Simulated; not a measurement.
# TaHBrCl$_{4}$F: geometry relaxation

System: TaHBrCl$_{4}$F.
Method: RKS PBE/def2-SVP.

The input holds or restrains some coordinates. It belongs to a series of runs on one base structure; here: pulled along the bonds that form and break, towards end A. Figures and captions count atoms from 1; the log counts them from 0 in places.

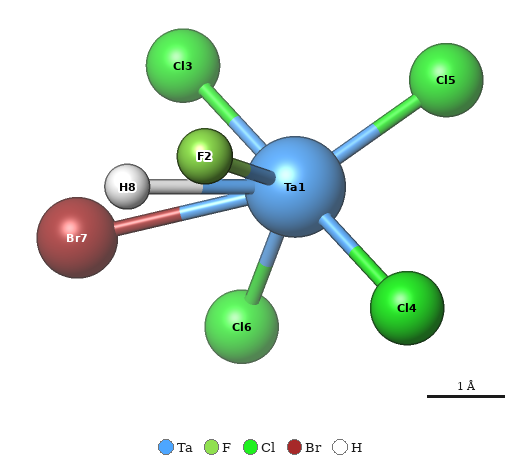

Figure 1. The structure as given in the input (ball-and-stick view, seen at a tilt; atoms are numbered from 1 in the order of the input). Sticks mark near contacts.

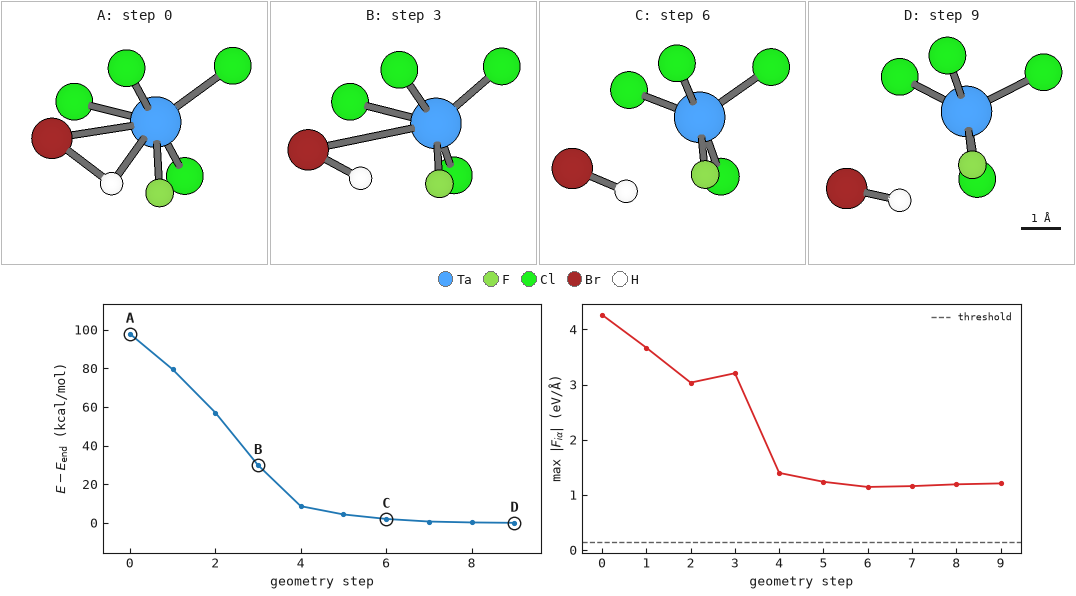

Figure 2. Frames of the restrained relaxation (ball-and-stick view, seen at a tilt) above the curves, on which the letters mark them (the first geometry is step 0 here and step 1 in the log).

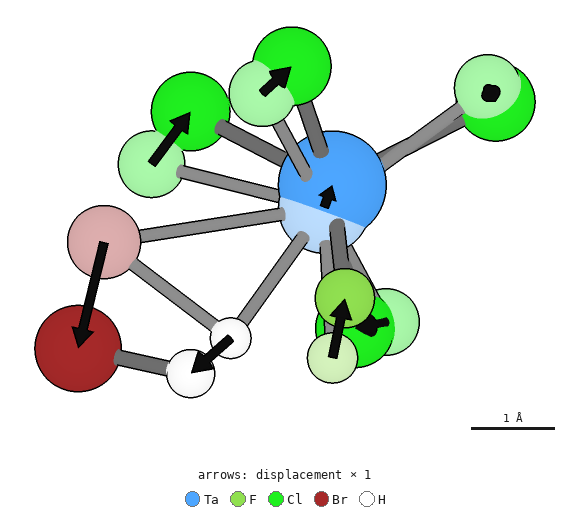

Figure 3. Start (faint) and end (solid) with the displacements as black arrows, at true length (ball-and-stick view, seen at a tilt). The two geometries are laid on each other by the best rigid fit. Over 9 geometry steps the energy falls by 97.9 kcal/mol. Largest force component: 4.3 eV/Å at the start, 1.2 eV/Å at the end. The largest move after the best rigid fit is that of Br7, 1.33 Å. Largest moves by element: Br 1.33 Å, Cl 0.80 Å, F 0.74 Å, H 0.66 Å, Ta 0.29 Å. Distances before and after: Ta1–Br7 2.950 → 3.849 Å, Ta1–H8 2.511 → 3.349 Å, Br7–H8 1.966 → 1.506 Å, Ta1–F2 2.280 → 1.917 Å. New bonds form: Br7–H8 (1.97 → 1.51 Å). Bonds break: Ta1–Br7 (2.95 → 3.85 Å). Among the angles that change: F2–Ta1–Cl6 120.0° → 135.4°, Cl3–Ta1–Cl4 180.0° → 169.3°, Cl5–Ta1–Cl6 120.0° → 110.8°. (Atoms are counted from 1 in the order of the input.)

These pictures come from the run below.

### Input
```yaml
crystal:
  periodic: [false, false, false]
  atoms:
    - { symbol: Ta, position_ang: [0.0, 0.0, 0.0] }
    - { symbol: F, position_ang: [2.28, 0.0, 0.0] }
    - { symbol: Cl, position_ang: [0.0, 0.0, 2.47] }
    - { symbol: Cl, position_ang: [0.0, 0.0, -2.47] }
    - { symbol: Cl, position_ang: [-1.235, 2.139, 0.0] }
    - { symbol: Cl, position_ang: [-1.235, -2.139, 0.0] }
    - { symbol: Br, position_ang: [0.9302, -2.3695, 1.4909] }
    - { symbol: H, position_ang: [2.1654, -1.0753, 0.6766] }
basis:
  gaussian: { orbitals: def2-SVP }
hamiltonian:
  xc: pbe
relax:
  f_tol: 0.15
  max_steps: 25
  restrain:
    - { distance: [0, 6], at: 3.85, k: 30.0 }
    - { distance: [7, 1], at: 2.12, k: 30.0 }
    - { distance: [0, 1], at: 1.93, k: 30.0 }
    - { distance: [7, 6], at: 1.55, k: 30.0 }
```

Launched with:
```bash
dft run input.yaml --threads 4 --pin off --max-ram 5120MiB --backend cpu --events-out ev --progress --plain --runs-dir out
```

### The program's output
```
The last accepted step is kept in [file] (removed where the run ends without a failure and the disk answers)
Engine: dft, aarch64-unknown-linux-gnu
Functional definition: PBE
  parameter kappa = 0.804
  parameter beta = 0.06672455060314922
  exchange = pbe_x(kappa = kappa, mu = beta*pi^2/3)
  correlation = pbe_c(beta = beta)
1635 factors; their error is unknown
mean field evaluation 1: about -124361.2700 eV, gradient 4.8e1 eV
mean field evaluation 2: about -124055.6635 eV, gradient 2.9e2 eV
mean field evaluation 4: about -124336.2042 eV, gradient 1.0e2 eV
mean field evaluation 8: about -124367.4984 eV, gradient 5.5e-2 eV
mean field evaluation 16: about -124352.7541 eV, gradient 5.1e1 eV
mean field evaluation 32: about -124360.5108 eV, gradient 1.7e1 eV
mean field -124367.36767400 eV, -4570.4164627898 hartree, gradient 2.4e-5 eV, S^2 0.000000; 3 other end points of the search recorded, 0 dependent functions left out
the calculation of the forces begins
reference -124367.36773550 eV, -4570.4164650499 hartree; 63, 63 occupied and 92, 92 virtual orbitals, 1635 factors
relax step   1: F+E_penalty+E_count = -124367.36767400 eV  Δ(F+E_penalty+E_count) = +0.000e0 eV  max|allowed force component| = 4.264e0 eV/Å  E_restraint = 27.27333064 eV  max|allowed force component, restraints' pulls added| = 2.927e1 eV/Å  Δτ_max = 0.0000 Å  (164 SCF iters, accepted)
  distance Ta 0 - Br 6 = 2.9500 Å
  distance H 7 - F 1 = 1.2756 Å
  distance Ta 0 - F 1 = 2.2800 Å
  distance H 7 - Br 6 = 1.9656 Å
these checks for a lower state are left out or cut short: starts, cluster_reference, orbital_swaps, neighbouring_geometries, increment
1635 factors; their error is unknown
mean field -124368.16573028 eV, -4570.4457908173 hartree, gradient 2.6e-5 eV, S^2 0.000000; 0 other end points of the search recorded, 0 dependent functions left out
[... from here on the field's lines of each further geometry are left out, up to the last ...]
relax step   2: F+E_penalty+E_count = -124368.16573028 eV  Δ(F+E_penalty+E_count) = -7.981e-1 eV  max|allowed force component| = 3.668e0 eV/Å  E_restraint = 12.20738785 eV  max|allowed force component, restraints' pulls added| = 2.129e1 eV/Å  Δτ_max = 0.1949 Å  (47 SCF iters, accepted)
relax step   3: F+E_penalty+E_count = -124369.13645360 eV  Δ(F+E_penalty+E_count) = -9.707e-1 eV  max|allowed force component| = 3.035e0 eV/Å  E_restraint = 3.61505744 eV  max|allowed force component, restraints' pulls added| = 1.052e1 eV/Å  Δτ_max = 0.1942 Å  (45 SCF iters, accepted)
relax step   4: F+E_penalty+E_count = -124370.31717615 eV  Δ(F+E_penalty+E_count) = -1.181e0 eV  max|allowed force component| = 3.205e0 eV/Å  E_restraint = 0.37538517 eV  max|allowed force component, restraints' pulls added| = 3.381e0 eV/Å  Δτ_max = 0.1947 Å  (40 SCF iters, accepted)
relax step   5: F+E_penalty+E_count = -124371.23867761 eV  Δ(F+E_penalty+E_count) = -9.215e-1 eV  max|allowed force component| = 1.398e0 eV/Å  E_restraint = 0.03457251 eV  max|allowed force component, restraints' pulls added| = 1.175e0 eV/Å  Δτ_max = 0.1947 Å  (37 SCF iters, accepted)
relax step   6: F+E_penalty+E_count = -124371.42451136 eV  Δ(F+E_penalty+E_count) = -1.858e-1 eV  max|allowed force component| = 1.237e0 eV/Å  E_restraint = 0.02735140 eV  max|allowed force component, restraints' pulls added| = 6.458e-1 eV/Å  Δτ_max = 0.1993 Å  (37 SCF iters, accepted)
relax step   7: F+E_penalty+E_count = -124371.52534195 eV  Δ(F+E_penalty+E_count) = -1.008e-1 eV  max|allowed force component| = 1.143e0 eV/Å  E_restraint = 0.02856289 eV  max|allowed force component, restraints' pulls added| = 4.002e-1 eV/Å  Δτ_max = 0.1991 Å  (36 SCF iters, accepted)
relax step   8: F+E_penalty+E_count = -124371.58390465 eV  Δ(F+E_penalty+E_count) = -5.856e-2 eV  max|allowed force component| = 1.159e0 eV/Å  E_restraint = 0.02793090 eV  max|allowed force component, restraints' pulls added| = 2.210e-1 eV/Å  Δτ_max = 0.1992 Å  (36 SCF iters, accepted)
relax step   9: F+E_penalty+E_count = -124371.60413870 eV  Δ(F+E_penalty+E_count) = -2.023e-2 eV  max|allowed force component| = 1.191e0 eV/Å  E_restraint = 0.02939009 eV  max|allowed force component, restraints' pulls added| = 1.656e-1 eV/Å  Δτ_max = 0.2000 Å  (36 SCF iters, accepted)
the calculation of the forces begins
reference -124371.61287042 eV, -4570.5724708810 hartree; 63, 63 occupied and 92, 92 virtual orbitals, 1635 factors
relax step  10: F+E_penalty+E_count = -124371.61280609 eV  Δ(F+E_penalty+E_count) = -8.667e-3 eV  max|allowed force component| = 1.208e0 eV/Å  E_restraint = 0.03195657 eV  max|allowed force component, restraints' pulls added| = 1.109e-1 eV/Å  Δτ_max = 0.1797 Å  (37 SCF iters, accepted)
  distance Ta 0 - Br 6 = 3.8488 Å
  distance H 7 - F 1 = 2.1210 Å
  distance Ta 0 - F 1 = 1.9170 Å
  distance H 7 - Br 6 = 1.5057 Å
1635 factors; their error is unknown
mean field evaluation 128: about -124371.6901 eV, gradient 4.5e0 eV
mean field -124371.61280609 eV, -4570.5724685170 hartree, gradient 1.3e-5 eV, S^2 0.000000; 1 other end points of the search recorded, 0 dependent functions left out
the calculation of the forces begins
reference -124371.61287042 eV, -4570.5724708810 hartree; 63, 63 occupied and 92, 92 virtual orbitals, 1635 factors
Total energy: -124371.61287042 eV, -4570.5724708810 hartree
Atom 0 at    -0.202419     0.158468     0.082998 Å, force     0.514752     0.071303     0.007946 eV/Å
Atom 1 at     1.693834     0.263026     0.344360 Å, force    -0.437911    -0.006125    -0.037820 eV/Å
Atom 2 at    -0.367806     0.459539     2.398769 Å, force    -0.001690    -0.028438     0.009378 eV/Å
Atom 3 at     0.324836    -0.368990    -2.138777 Å, force    -0.013783    -0.027132     0.007739 eV/Å
Atom 4 at    -1.168605     2.156439    -0.433356 Å, force    -0.048033    -0.001019     0.000462 eV/Å
Atom 5 at    -1.776253    -1.519814     0.142687 Å, force    -0.022827     0.008237     0.006859 eV/Å
Atom 6 at     1.864349    -2.964761     0.970306 Å, force     0.574412     1.190814    -0.156789 eV/Å
Atom 7 at     2.537663    -1.628707     0.800513 Å, force    -0.564921    -1.207639     0.162225 eV/Å
Dipole moment:    -0.033109     0.131703    -0.024014 e Å
```

### Trajectory as extended XYZ (Å, eV, eV/Å), 10 frames, from step=1 to step=10
```
8
Properties=species:S:1:pos:R:3:forces:R:3 step=1 energy=-124367.36767
Ta    0.0000    0.0000    0.0000   -0.5576  -1.4096   0.6175
F     2.2800    0.0000    0.0000   -2.1964  -1.3591   0.8853
Cl    0.0000    0.0000    2.4700   -0.8218   2.5385  -0.9486
Cl    0.0000    0.0000   -2.4700    0.3001  -0.0136   1.8703
Cl   -1.2350    2.1390    0.0000    1.0663  -1.8815   0.0594
Cl   -1.2350   -2.1390    0.0000   -1.6069   2.5247  -1.7464
Br    0.9302   -2.3695    1.4909    4.2636  -0.6917  -0.6296
H     2.1654   -1.0753    0.6766   -0.4473   0.2922  -0.1079
8
Properties=species:S:1:pos:R:3:forces:R:3 step=2 energy=-124368.16573
Ta    0.0093    0.1256   -0.0791    0.5126  -2.3163   1.7825
F     2.1907    0.0836   -0.0523   -2.8582  -0.1839   0.1759
Cl   -0.0076    0.0260    2.4540   -0.4766   1.6032  -1.7818
Cl    0.0033    0.0007   -2.4563    0.1895   0.1243   1.1252
Cl   -1.2274    2.1262    0.0001    0.6901  -1.0560  -0.1869
Cl   -1.2444   -2.1063   -0.0163   -0.4923   2.8527  -1.2006
Br    1.0801   -2.4800    1.5485    3.6676   0.4221  -0.8713
H     2.1017   -1.2206    0.7688   -1.2326  -1.4462   0.9571
8
Properties=species:S:1:pos:R:3:forces:R:3 step=3 energy=-124369.13645
Ta    0.0240    0.2125   -0.1245    1.0112  -2.9781   2.1317
F     2.0917    0.1924   -0.1197   -2.9934   0.2358   0.0356
Cl   -0.0108    0.0380    2.4249   -0.2450   1.1725  -1.9983
Cl    0.0048    0.0037   -2.4475    0.0814   0.1662   0.5029
Cl   -1.2214    2.1201   -0.0049    0.1905  -0.1253  -0.2458
Cl   -1.2423   -2.0671   -0.0275    0.1477   2.8665  -0.8840
Br    1.1909   -2.5617    1.5965    3.0348   0.6651  -0.8153
H     2.0686   -1.3828    0.8702   -1.2273  -2.0026   1.2733
8
Properties=species:S:1:pos:R:3:forces:R:3 step=4 energy=-124370.31718
Ta    0.0107    0.2589   -0.1451    0.0330  -3.2052   2.0760
F     1.9505    0.2594   -0.1490   -1.4242   0.2496   0.0864
Cl   -0.0124    0.0660    2.3520   -0.0638   0.7643  -1.7095
Cl    0.0041    0.0112   -2.4416    0.0146   0.1837  -0.0333
Cl   -1.2238    2.1354   -0.0171   -0.1923   0.5229  -0.2447
Cl   -1.2219   -1.9719   -0.0483    0.5257   2.4547  -0.5348
Br    1.3317   -2.6803    1.6600    1.8386   0.5787  -0.6032
H     2.0666   -1.5235    0.9566   -0.7317  -1.5487   0.9631
8
Properties=species:S:1:pos:R:3:forces:R:3 step=5 energy=-124371.23868
Ta   -0.0562    0.1991   -0.1063    0.2171  -0.7727   0.5207
F     1.8571    0.2407   -0.1055   -0.6830   0.0155   0.0453
Cl   -0.0203    0.1308    2.2514   -0.0150   0.3065  -0.2364
Cl   -0.0025    0.0278   -2.4280    0.0864   0.2215  -0.1651
Cl   -1.2328    2.1541   -0.0451   -0.1046   0.1321  -0.2362
Cl   -1.2161   -1.8225   -0.0897   -0.1117   0.6093  -0.0911
Br    1.4870   -2.7903    1.7015    1.1046   0.8859  -0.6786
H     2.0892   -1.5845    0.9891   -0.4938  -1.3982   0.8415
8
Properties=species:S:1:pos:R:3:forces:R:3 step=6 energy=-124371.42451
Ta   -0.0668    0.1894   -0.0385    0.0545  -0.1760   0.1213
F     1.8441    0.2378   -0.0108   -0.5479  -0.0232   0.1444
Cl   -0.1357    0.2825    2.3095    0.1482   0.0844  -0.1619
Cl    0.0825    0.0052   -2.3691    0.0823   0.1025  -0.0264
Cl   -1.2821    2.1300   -0.1633    0.0255  -0.0032  -0.1177
Cl   -1.3110   -1.7470   -0.0131   -0.1531   0.2304  -0.0482
Br    1.5898   -2.8715    1.5800    0.8336   1.0218  -0.6620
H     2.1847   -1.6712    0.8727   -0.4429  -1.2366   0.7506
8
Properties=species:S:1:pos:R:3:forces:R:3 step=7 energy=-124371.52534
Ta   -0.0972    0.1695   -0.0094    0.0799   0.1097   0.0572
F     1.8148    0.2300    0.0785   -0.4990  -0.0605   0.0688
Cl   -0.1746    0.3353    2.3284    0.1144   0.0232  -0.0750
Cl    0.1520   -0.0418   -2.3298    0.0958   0.0106  -0.0224
Cl   -1.2982    2.1088   -0.2327    0.0671  -0.0157  -0.0471
Cl   -1.4861   -1.6550    0.0096   -0.0681   0.0195   0.0068
Br    1.6795   -2.8982    1.4867    0.6939   1.0565  -0.6400
H     2.3153   -1.6933    0.8363   -0.4840  -1.1433   0.6517
8
Properties=species:S:1:pos:R:3:forces:R:3 step=8 energy=-124371.58391
Ta   -0.1673    0.1508    0.0221    0.3973   0.1571  -0.0234
F     1.7426    0.1948    0.1708   -0.4601  -0.0029   0.0302
Cl   -0.2420    0.3699    2.3499    0.0269  -0.0168   0.0099
Cl    0.2151   -0.1346   -2.2724    0.0183  -0.0525  -0.0350
Cl   -1.2452    2.1398   -0.3044   -0.0017  -0.0004  -0.0034
Cl   -1.6697   -1.5819    0.0338   -0.0419  -0.0323   0.0293
Br    1.7780   -2.9066    1.3355    0.6868   1.1064  -0.5089
H     2.4942   -1.6769    0.8320   -0.6257  -1.1586   0.5013
8
Properties=species:S:1:pos:R:3:forces:R:3 step=9 energy=-124371.60414
Ta   -0.1879    0.1627    0.0577    0.3828  -0.0098   0.0342
F     1.7134    0.2154    0.2853   -0.4223   0.0588  -0.0463
Cl   -0.3158    0.4308    2.3799    0.0000  -0.0170  -0.0025
Cl    0.2875   -0.2597   -2.1982    0.0040  -0.0351  -0.0065
Cl   -1.2297    2.1433   -0.3830    0.0009   0.0321   0.0001
Cl   -1.7430   -1.5317    0.0928    0.0171   0.0188   0.0185
Br    1.8248   -2.9382    1.1436    0.6685   1.1434  -0.3511
H     2.5562   -1.6675    0.7894   -0.6510  -1.1911   0.3538
8
Properties=species:S:1:pos:R:3:forces:R:3 step=10 energy=-124371.61281
Ta   -0.2024    0.1585    0.0830    0.5148   0.0713   0.0079
F     1.6938    0.2630    0.3444   -0.4379  -0.0061  -0.0378
Cl   -0.3678    0.4595    2.3988   -0.0017  -0.0284   0.0094
Cl    0.3248   -0.3690   -2.1388   -0.0138  -0.0271   0.0077
Cl   -1.1686    2.1564   -0.4334   -0.0480  -0.0010   0.0005
Cl   -1.7763   -1.5198    0.1427   -0.0228   0.0082   0.0069
Br    1.8643   -2.9648    0.9703    0.5744   1.1908  -0.1568
H     2.5377   -1.6287    0.8005   -0.5649  -1.2076   0.1622
```

### Key numbers

- outcome: converged under the restraints of the input
- total energy: −124371.6129 eV
- mean-field energy: −124371.6129 eV
- largest force (length of the vector) at the end, held atoms and coordinates included: 1.343 eV/Å
- hardware: 4 threads of Arm Neoverse V1, 24 GiB of memory available, shared host
- wall time: 40 s (CPU time 2.6 min)
- peak memory: 0.29 GiB
